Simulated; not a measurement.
## Single-point calculation, with input and output: SF2 (charge +1)

SF2, charge +1, multiplicity 2, computed with B2PLYP/def2-TZVPP, UKS.

The geometry was optimised with B3LYP/def2-SVP.

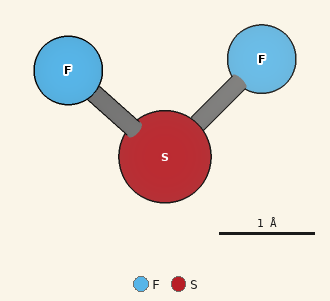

**Figure 1.** The input geometry (ball-and-stick view, seen at a tilt). Bond lengths as drawn: F–S 1.54 Å.

Results in brief

```tsv
quantity	value
outcome	converged
total energy	−597.337110 hartree
SCF energy	−597.124180 hartree
basis functions	104
⟨S²⟩	0.761
SCF solution under orbital rotations	stable
hardware	1 thread of AMD EPYC (Zen 5), 128 GiB of memory available, shared host
wall time	1.8 s
peak memory	0.19 GiB
```

The input
```yaml
crystal:
  periodic: [false, false, false]
  atoms:
    - {symbol: F, position_ang: [0.649118, 0.222062, 1.200163]}
    - {symbol: S, position_ang: [0.433399, -0.057850, -0.302964]}
    - {symbol: F, position_ang: [-0.572148, -1.229203, -0.269779]}
basis:
  gaussian:
    orbitals: def2-TZVPP
total_charge: 1
magnetization:
  spin_polarized: true
  initial_magnetization: 1
hamiltonian:
  xc: {name: B2PLYP}
correlation:
  frozen_orbitals: {F: 1, S: 5}
```

Launch command:
```bash
dft run run.yaml --threads 1 --pin off --max-ram 3480MiB --events-out events.jsonl --progress --plain --runs-dir runs
```

Log
```
Functional definition: B2PLYP
  name "B2PLYP"
  parameter a = 0.53
  parameter c = 0.27
  exchange = (1 - a)*b88_x + a*exact_x
  correlation = (1 - c)*lyp_c + c*(mp2_os + mp2_ss)
661 factors; integrals over basis functions are off by at most 9.6e-4 eV
mean field evaluation 1: about -16240.3020 eV, gradient 5.4e1 eV
mean field evaluation 2: about -16240.4046 eV, gradient 5.3e1 eV
mean field evaluation 4: about -16248.5018 eV, gradient 3.0e0 eV
mean field evaluation 8: about -16248.5755 eV, gradient 2.6e-1 eV
mean field evaluation 16: about -16248.5766 eV, gradient 4.0e-4 eV
mean field -16248.57660228 eV, -597.1241764530 hartree, gradient 2.6e-6 eV, S^2 0.760841; 0 other end points of the search recorded, 0 dependent functions left out
7 core orbitals not correlated: weight in the atoms' cores, before any rotation towards them, 1.000 or more for the frozen orbitals, at most 0.000 for the correlated occupied ones
reference -16248.57670218 eV, -597.1241801243 hartree; 10, 9 occupied and 87, 88 virtual orbitals, 661 factors
second order -21.45969501 eV of doubles, -0.00000000 eV of singles
Total energy: -16254.37081983 eV, -597.3371100206 hartree
```
